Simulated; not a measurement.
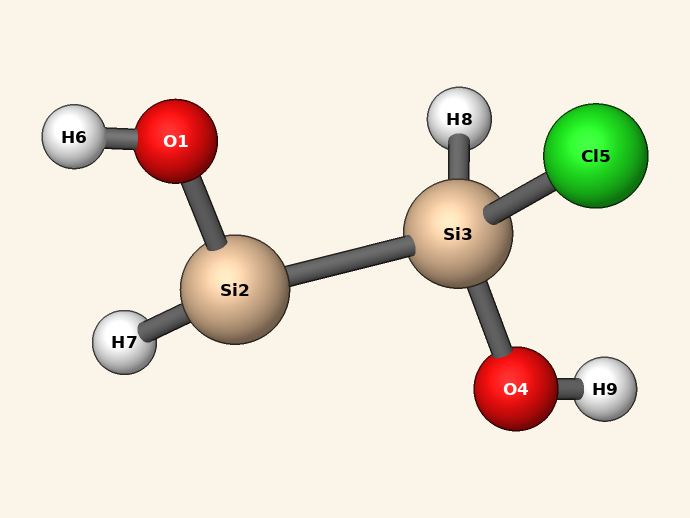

The questions are on Mulliken charges. The species is neutral and a spin doublet. The computed structure is the end point of a PBE0-D4/def2-TZVP optimisation. No frequency run is at hand to confirm it as a minimum. Method: UKS B3LYP-D4/def2-TZVPP.

Give the Mulliken charges atom by atom.

| atom | value (e) |
| --- | --- |
| O1 | −0.36 |
| Si2 | 0.26 |
| Si3 | 0.53 |
| O4 | −0.38 |
| Cl5 | −0.26 |
| H6 | 0.19 |
| H7 | −0.08 |
| H8 | −0.09 |
| H9 | 0.19 |

Mulliken values depend strongly on the basis set and can even reverse the polarity of a bond.

Cost: the B3LYP-D4/def2-TZVPP single point behind this (9 atoms in its input) took 12 s on 2 threads of AMD EPYC 7R13. The host was shared, and the program was a development build.
